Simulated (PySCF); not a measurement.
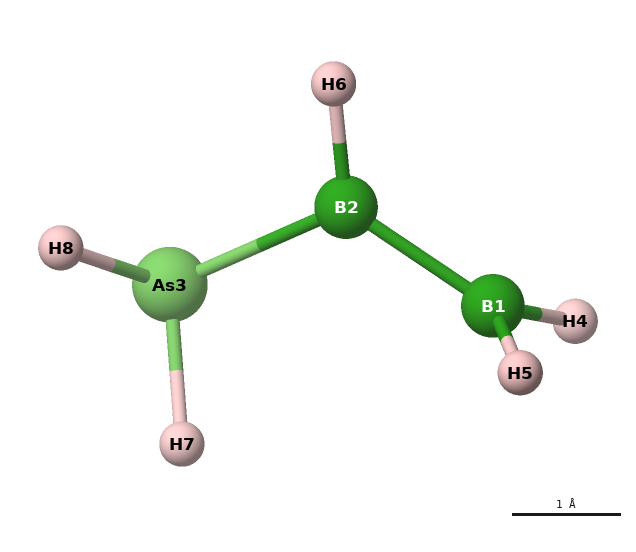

Numbered structure. The computed structure is the end point of a PBE0-D3(BJ)/def2-SVP optimisation. No frequency run is at hand to confirm it as a minimum.

What are the angles B2–B1–H4, B2–B1–H5, H4–B1–H5, B1–B2–As3, B1–B2–H6, As3–B2–H6, B2–As3–H7, B2–As3–H8, H7–As3–H8?

```
    angle  degrees
 B2–B1–H4    123.4
 B2–B1–H5    119.9
 H4–B1–H5    116.6
B1–B2–As3    119.8
 B1–B2–H6    126.1
As3–B2–H6    114.0
B2–As3–H7    100.6
B2–As3–H8     97.5
H7–As3–H8     96.1
```

Cost: the PBE0-D3(BJ)/def2-SVP geometry optimisation behind this (8 atoms in its input) took 18 s of wall time on one thread of Arm Neoverse V1, with a peak memory of 0.36 GiB. The host was shared, so the time is rough.
